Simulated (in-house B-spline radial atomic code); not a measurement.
The Pu⁸⁰⁺ ion in the configuration [Ne] 3s2 3p2 (high spin). Computed with an in-house B-spline radial code: scalar-relativistic (spin-free one-electron X2C) exchange-only LDA (Slater), spin-polarised, spherical fractional occupations, Fermi nucleus, basis-set limit. Radial functions and radii carry no picture-change correction.

Wanted: the number of electrons inside radius r (solid) and the radial density 4πr²ρ (dashed).

The count levels off at 14 electrons. Half of them lie within 0.0524 bohr, 90 % within 0.152 bohr and 99 % within 0.230 bohr. The radial density has a minimum at 0.018 bohr, where the count stands at 2.0; this parts the shells that the density resolves.

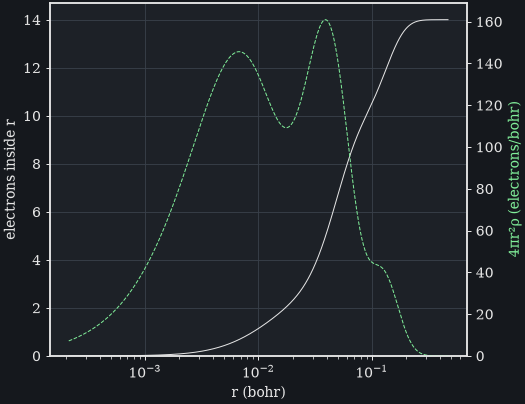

Time and hardware: the run behind this took 0.21 s on one thread (processor not recorded).
